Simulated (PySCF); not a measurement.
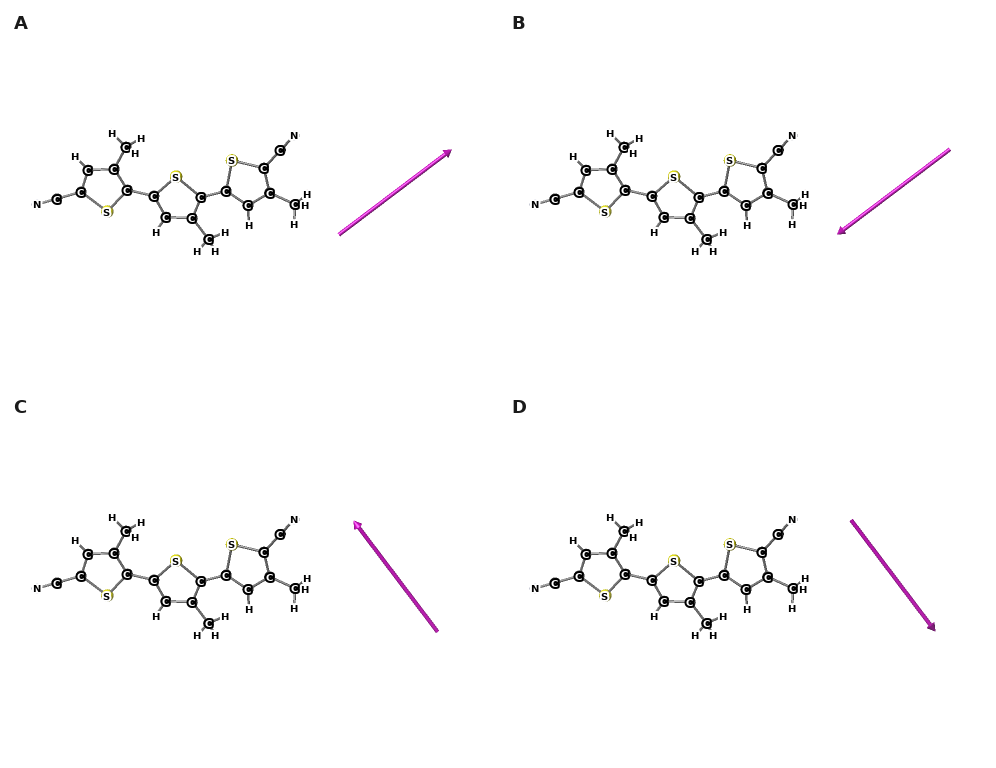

The same molecule four times, each with an arrow. Computed geometry: GFN2-xTB optimisation. No frequency run is at hand to confirm it as a minimum. Properties computed with PBE/6-31G*, gas phase (PySCF 2.14.0).

Question: Which arrow points along the dipole moment, from the negative to the positive end?

Answer: D. The dipole moment is 3.44 D.

Run time: the TDDFT PBE/6-31G* run behind this (34 atoms in its input) needed 66 s of wall time on one thread of Arm Neoverse N1, with a peak memory of 0.57 GiB. The host was shared, so the time is rough.
